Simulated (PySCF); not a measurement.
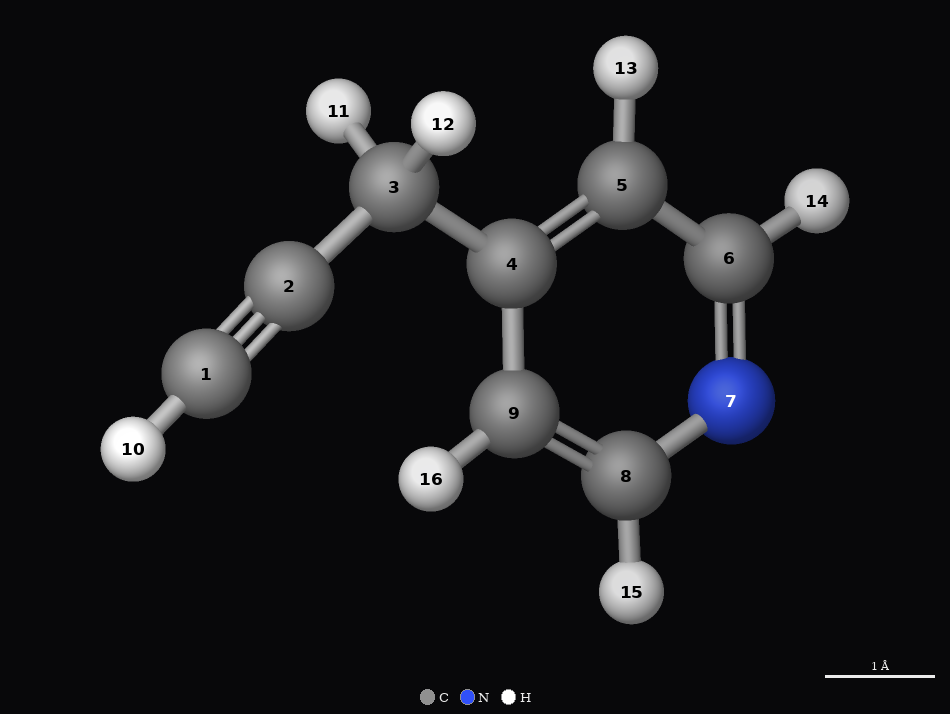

The atoms are numbered. Geometry: an image of a reaction path computed with GFN2-xTB, not a minimum.

Q: Describe the coordination of atom 5.

A: C5 has 3 neighbours (C4 at 1.39, C6 at 1.38, H13 at 1.08 Å); the arrangement is trigonal planar.

Q: Describe the coordination of atom 1.

A: C1 has 2 neighbours (C2 at 1.20, H10 at 1.05 Å); the arrangement is linear.

Q: What is the geometry at C6?

A: C6 has 3 neighbours (C5 at 1.38, N7 at 1.32, H14 at 1.08 Å); the arrangement is trigonal planar.

Q: How are the neighbours of atom 2 arranged?

A: C2 has 2 neighbours (C1 at 1.20, C3 at 1.45 Å); the arrangement is linear.

Q: Which bond is the longest?

A: C3–C4, 1.509 Å.

Q: What is the dihedral angle C5–C6–N7–C8?

A: 0° in size, that is syn (eclipsed).

Time and hardware: the PBE0/pcSseg-1 NMR shielding run behind this (16 atoms in its input) took 24 s on one thread of Arm Neoverse V1, with a peak memory of 0.88 GiB. The host was shared with other jobs, which can slow a run.
